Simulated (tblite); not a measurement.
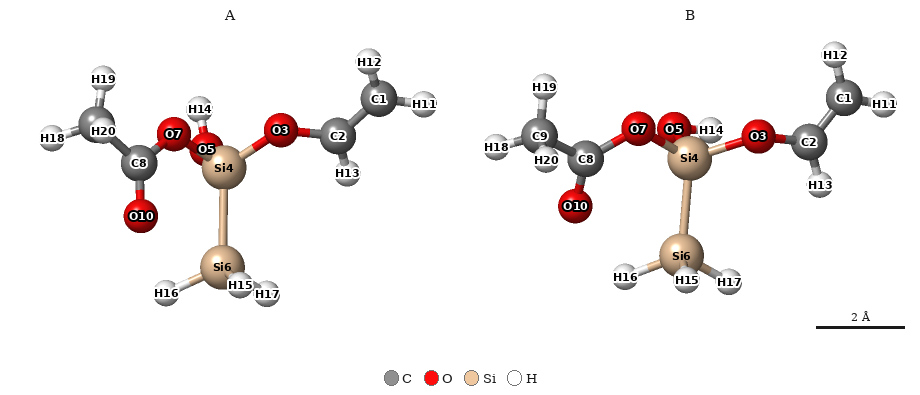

Two geometries of C4H10O4Si2, drawn at one scale. One is the start of a relaxation, the other its converged end. Style: ball-and-stick. Shown at a tilt.

All numbers below come from GFN2-xTB geometry optimisation, gas phase (tblite). 

Which one is relaxed?

Answer. Structure A is the relaxed one. The largest move after the best rigid fit is that of H14, 1.26 Å. Largest moves by element: H 1.26 Å, O 1.02 Å, C 0.62 Å, Si 0.51 Å. Some distances before and after: Si4–O5 1.736 → 1.626 Å, O7–C8 1.394 → 1.312 Å, O3–Si4 1.707 → 1.637 Å, Si4–Si6 2.222 → 2.281 Å. Bond angles that change, for instance: Si4–O5–H14 107.6° → 122.1°, O3–Si4–O7 109.6° → 96.7°, O3–Si4–Si6 111.7° → 119.6°. Among other motions, groups turn about Si4–O5 by about 100°, C2–O3 by about 45°, Si4–O7 by about 30°. Over 163 geometry steps the energy falls by 1.135 eV.

Time and hardware: the GFN2-xTB geometry optimisation behind this (20 atoms in its input) took 1.7 s on one thread of Arm Neoverse V1, with a peak memory of 0.18 GiB. The host was shared with other jobs.
